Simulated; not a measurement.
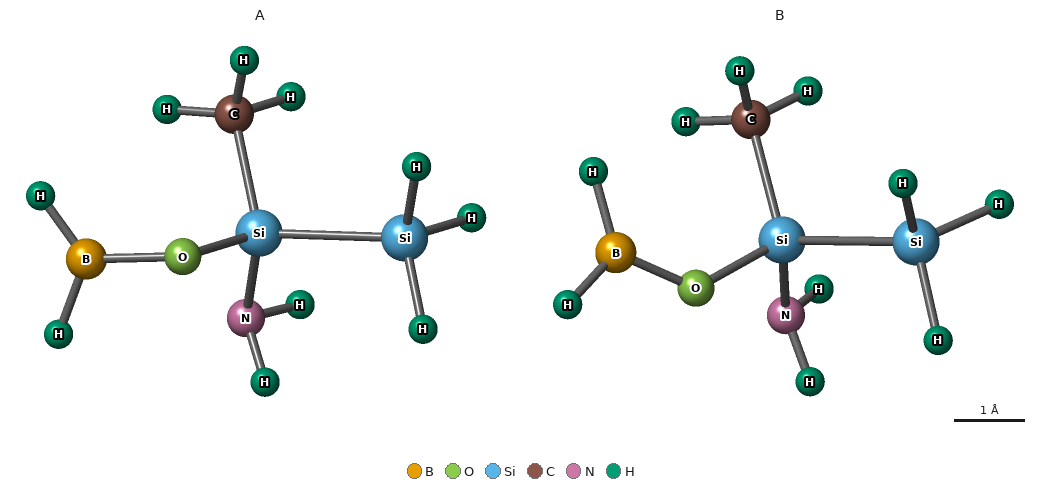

Two geometries of CH$_{10}$BNOSi$_{2}$, drawn at one scale. One is the start of a relaxation, the other its converged end. A ball-and-stick model, seen face on.

All numbers below come from RKS BLYP-D4/cc-pVDZ. Settings: no spin polarisation; force threshold 0.015 eV/Å; at most 40 steps.

> Which geometry has the lower energy?

Structure B is the relaxed one. The run was meant to prepare an end point of a later path (torsion) calculation, from a guessed geometry; whether the relaxed structure still is that end point isn't judged here. An H atom moves most after the best rigid fit: 1.56 Å. Largest moves by element: H 1.56 Å, O 0.77 Å, N 0.51 Å, B 0.47 Å, C 0.34 Å, Si 0.32 Å. Among the contacts that change: Si–Si 2.245 → 2.373 Å, B–O 1.483 → 1.359 Å, B–H 1.119 → 1.221 Å, C–H 1.197 → 1.110 Å. Among the angles between lasting bonds that change: B–O–Si 108.0° → 132.3°, Si–N–H 105.1° → 116.7°, Si–N–H 107.2° → 115.4°. Among other motions, groups turn about B–O by about 90°, O–Si by about 70°. The energy falls by 29.7 kcal/mol in 21 accepted moves (22 points after the start). Largest force component: 4.2 eV/Å at the start, 0.0097 eV/Å at the end. The line search rejected the trial step at point 11 of the run, counted from 0.

Run time: the BLYP-D4/cc-pVDZ relaxation behind this (16 atoms in its input) needed 98 s (wall time) on 2 threads of Arm Neoverse V1, with a peak memory of 0.22 GiB. The command was `dft run input.yaml --threads 2 --pin off --max-ram 3072MiB --backend cpu --events-out ev --progress --plain --runs-dir out`. The host was shared with other jobs. The program was a development build.
